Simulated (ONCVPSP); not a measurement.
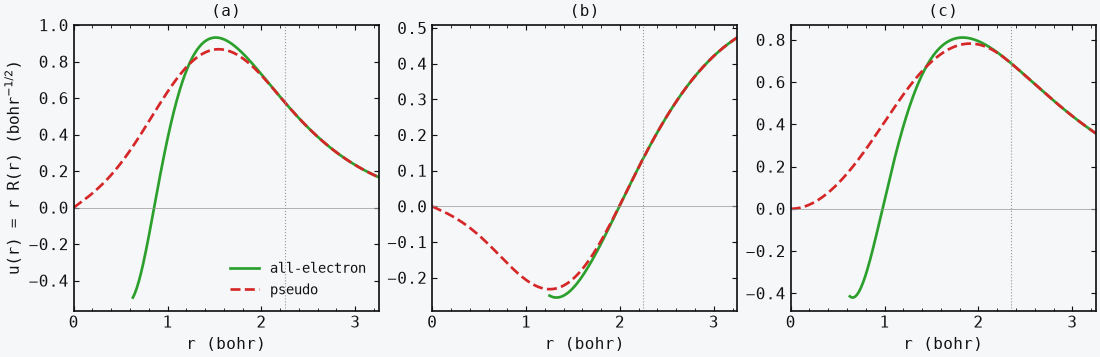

Pseudo-waves (dashed) against the all-electron radial functions (solid). Dotted lines mark the matching radii. The all-electron curves start outside the innermost oscillations, which aren't drawn.

ONCVPSP 4.0.1, LDA (Perdew-Zunger), scalar-relativistic. The levels are (a) -35.18 eV, (b) -3.42 eV, (c) -16.70 eV.

Identify the atom and the shell in each panel.

Radium (Ra), core [Xe] 4f14 5d10, valence 6s2 6p6 7s2 (neutral): (a) 6s, (b) 7s, (c) 6p.

Are the pseudo-waves norm-conserving?

Yes. The ONCV scheme keeps the all-electron norm inside the radius.

Time and hardware: the ONCVPSP run behind this needed 5.2 s (wall time) on one thread (processor not recorded).
